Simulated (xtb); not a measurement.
# GFN1-xTB run of C4H7O− (SMILES C=CC(C)[O-])

What is the energy change on altering one bond length of C4H7O− at GFN1-xTB? 

Program for the calculation: xtb 6.7.1.

3 further runs of the same task are left out: 3 set aside as unsound or not needed.

## (1) The molecule

C4H7O−: 12 atoms, total charge -1, spin state singlet. SMILES: `C=CC(C)[O-]`. The shape is that of a GFN2-xTB optimisation. This is one conformer, not always the lowest.

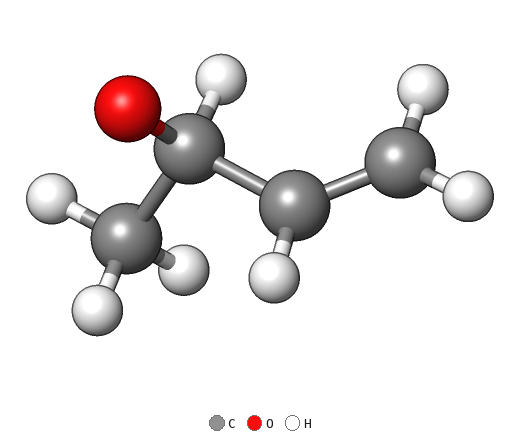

The structure, seen from a chosen angle (carbon grey, oxygen red, hydrogen white).

## (2) Energy and forces at GFN1-xTB

The input, .CHRG:

```
-1
```

The input, .UHF:

```
0
```

The input, geom.xyz:

```xyz
12

C     -1.740420    -0.526110     0.880970
C     -0.878790    -0.279840    -0.098440
C      0.289470     0.690030    -0.037680
C      1.580560    -0.046560    -0.551360
O     -0.062370     1.755190    -0.733150
H     -1.557770    -0.184840     1.889430
H     -2.678940    -1.050020     0.728580
H     -1.110050    -0.614730    -1.105320
H      0.497010     0.904370     1.065600
H      2.434320     0.627550    -0.494140
H      1.784640    -0.937700     0.047360
H      1.442360    -0.337330    -1.591860
```

Command:

```sh
$ xtb --gfn 1 --grad -- geom.xyz > geom.out
```

Log, cut to the lines that bear on the results:

```text
* xtb version 6.7.1
[...]
          :  # basis functions                  34          :
[...]
          :  # electrons                        30          :
[...]
          :  Hamiltonian                  GFN1-xTB          :
[...]
          :  net charge                         -1          :
          :  unpaired electrons                  0          :
[...]
   *** convergence criteria satisfied after 10 iterations ***
[...]
         ::                     SUMMARY                     ::
         :::::::::::::::::::::::::::::::::::::::::::::::::::::
         :: total energy             -17.090173134957 Eh    ::
         :: gradient norm              0.021308270749 Eh/a0 ::
         :: HOMO-LUMO gap              2.743116667032 eV    ::
         ::.................................................::
         :: SCC energy               -17.286442244385 Eh    ::
         :: -> electrostatic           0.209549650573 Eh    ::
         :: repulsion energy           0.199865535862 Eh    ::
         :: dispersion energy         -0.003596426433 Eh    ::
         :: halogen bond corr.         0.000000000000 Eh    ::
         :: add. restraining           0.000000000000 Eh    ::
         :: total charge              -1.000000000000 e     ::
         :::::::::::::::::::::::::::::::::::::::::::::::::::::
[...]
        15        2.0000           -0.1478068              -4.0220 (HOMO)
        16                         -0.0469991              -1.2789 (LUMO)
[...]
     #   Z sym  total        # sym  WBO       # sym  WBO       # sym  WBO
 ---------------------------------------------------------------------------
     1   6 C    3.974 --     2 C    1.922     6 H    0.980     7 H    0.979
     2   6 C    3.958 --     1 C    1.922     8 H    0.971     3 C    0.943
                             5 O    0.101
     3   6 C    3.972 --     5 O    1.146     2 C    0.943     9 H    0.934
                             4 C    0.921
     4   6 C    3.975 --    11 H    0.991    10 H    0.988    12 H    0.988
                             3 C    0.921
     5   8 O    1.500 --     3 C    1.146     2 C    0.101
     6   1 H    1.013 --     1 C    0.980
     7   1 H    1.011 --     1 C    0.979
     8   1 H    1.020 --     2 C    0.971
     9   1 H    1.020 --     3 C    0.934
    10   1 H    1.025 --     4 C    0.988
[...]
          | TOTAL ENERGY              -17.090173134957 Eh   |
          | GRADIENT NORM               0.021308270749 Eh/α |
          | HOMO-LUMO GAP               2.743116667032 eV   |
           -------------------------------------------------
[...]
```

Standard error:

```text
normal termination of xtb
```

Wall time 0.034 s (1 thread of Intel Xeon 6975P-C (Granite Rapids), shared host).

## (3) The distorted shape

The input, xtb.inp:

```
$chrg -1
$spin 0
$end
```

The input, mol.xyz:

```xyz
12
start
C     -2.16732300    -0.86318300     0.85235800
C     -1.30569300    -0.61691300    -0.12705200
C     -0.13743300     0.35295700    -0.06629200
C      1.15365700    -0.38363300    -0.57997200
O     -0.48927300     1.41811700    -0.76176200
H     -1.98467300    -0.52191300     1.86081800
H     -3.10584300    -1.38709300     0.69996800
H     -1.53695300    -0.95180300    -1.13393200
H      0.07010700     0.56729700     1.03698800
H      2.43432000     0.62755000    -0.49414000
H      1.35773700    -1.27477300     0.01874800
H      1.01545700    -0.67440300    -1.62047200
```

Command:

```sh
$ xtb --gfn 1 -I xtb.inp --grad --json -- mol.xyz > xtb.out
```

Log, cut to the lines that bear on the results:

```text
* xtb version 6.7.1
[...]
          :  # basis functions                  34          :
[...]
          :  # electrons                        30          :
[...]
          :  Hamiltonian                  GFN1-xTB          :
[...]
          :  net charge                         -1          :
          :  unpaired electrons                  0          :
[...]
   *** convergence criteria satisfied after 10 iterations ***
[...]
         ::                     SUMMARY                     ::
         :::::::::::::::::::::::::::::::::::::::::::::::::::::
         :: total energy             -17.017950776961 Eh    ::
         :: gradient norm              0.111608088379 Eh/a0 ::
         :: HOMO-LUMO gap              2.576770818208 eV    ::
         ::.................................................::
         :: SCC energy               -17.197464496152 Eh    ::
         :: -> electrostatic           0.206409104462 Eh    ::
         :: repulsion energy           0.183376794069 Eh    ::
         :: dispersion energy         -0.003863074878 Eh    ::
         :: halogen bond corr.         0.000000000000 Eh    ::
         :: add. restraining           0.000000000000 Eh    ::
         :: total charge              -1.000000000000 e     ::
         :::::::::::::::::::::::::::::::::::::::::::::::::::::
[...]
        15        2.0000           -0.1527772              -4.1573 (HOMO)
        16                         -0.0580826              -1.5805 (LUMO)
[...]
          | TOTAL ENERGY              -17.017950776961 Eh   |
          | GRADIENT NORM               0.111608088379 Eh/α |
          | HOMO-LUMO GAP               2.576770818208 eV   |
           -------------------------------------------------
[...]
```

Standard error:

```text
normal termination of xtb
```

Wall time 0.03 s (1 thread of Intel Xeon 6975P-C (Granite Rapids), shared host).

## (4) Summary of results

Level: GFN1-xTB.

```
                                                          quantity          value
                                         first shape: total energy   -17.09017 Eh
                                          first shape: HOMO energy       -4.02 eV
                                          first shape: LUMO energy       -1.28 eV
                                        first shape: HOMO–LUMO gap        2.74 eV
                                    first shape: dispersion energy   -9.44 kJ/mol
                             first shape: largest force on an atom     0.767 eV/Å
                                     distorted shape: total energy   -17.01795 Eh
                                      distorted shape: HOMO energy       -4.16 eV
                                      distorted shape: LUMO energy       -1.58 eV
                                    distorted shape: HOMO–LUMO gap        2.58 eV
                                distorted shape: dispersion energy  -10.14 kJ/mol
                         distorted shape: largest force on an atom     4.535 eV/Å
energy change with the C4–H10 bond stretched from 1.089 to 1.634 Å       1.965 eV
```

With the C4–H10 bond stretched from 1.089 to 1.634 Å the energy rises by 1.97 eV (190 kJ/mol). The first shape isn't relaxed at this level, so the change isn't measured from a minimum. The largest force (first shape) is 0.77 eV/Å: the shape isn't a stationary point for this species at this level. Mulliken charges (first shape) run from -0.81 on O5 to +0.29 on C3.
